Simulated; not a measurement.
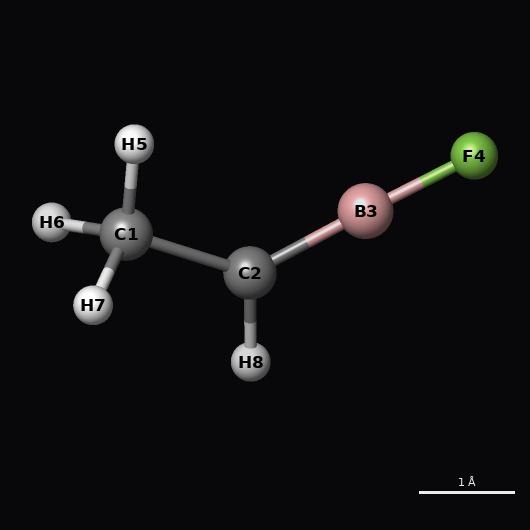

Atoms carry their numbers in the input. The geometry was computed by an optimisation with PBE0-D4/def2-TZVP. No frequency run is at hand to confirm it as a minimum.

What are the angles C2–C1–H5, C2–C1–H6, H5–C1–H6, H6–C1–H7, C1–C2–B3, C1–C2–H8, B3–C2–H8, C2–B3–F4?

| angle | degrees |
| --- | --- |
| C2–C1–H5 | 112.0 |
| C2–C1–H6 | 111.3 |
| H5–C1–H6 | 107.3 |
| H6–C1–H7 | 107.3 |
| C1–C2–B3 | 128.8 |
| C1–C2–H8 | 117.1 |
| B3–C2–H8 | 114.1 |
| C2–B3–F4 | 178.5 |

Cost: the PBE0-D4/def2-TZVP run behind this (8 atoms in its input) took 17 s on 2 threads of Arm Neoverse V2. The host was shared with other jobs. The program was a development build.
